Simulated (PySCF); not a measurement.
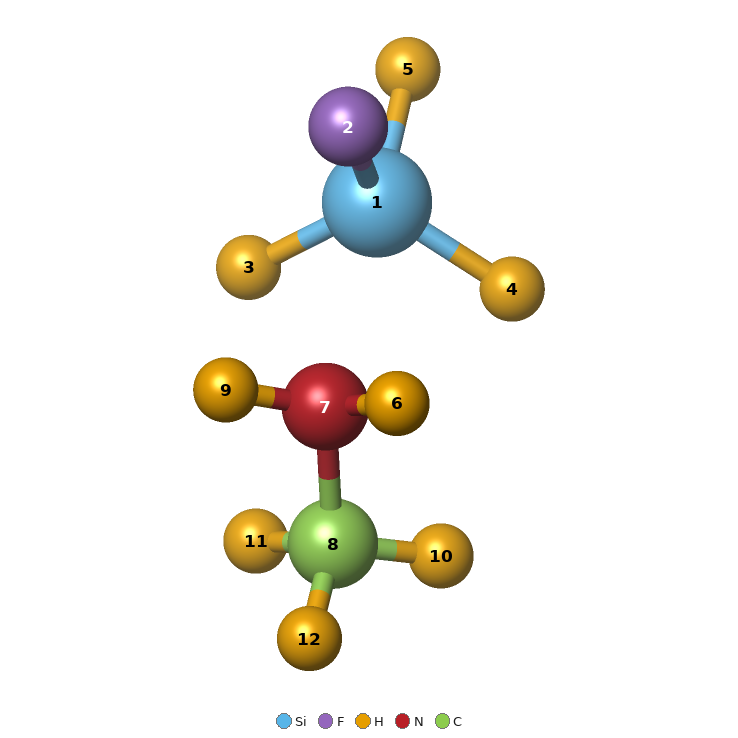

The geometry was computed by an optimisation with PBE0-D4/def2-TZVP. No frequency run is at hand to confirm it as a minimum.

What are the angles F2–Si1–H3, F2–Si1–H5, H6–N7–C8, N7–C8–H10, N7–C8–H12?

```tsv
angle	degrees
F2–Si1–H3	116.2
F2–Si1–H5	99.1
H6–N7–C8	111.6
N7–C8–H10	109.1
N7–C8–H12	114.0
```

Timing: a run of the PBE0-D4/def2-TZVP calculation behind this (12 atoms in its input) took 9.3 min (wall time) on 4 threads of Arm Neoverse V1. The host was shared, so the time is rough.
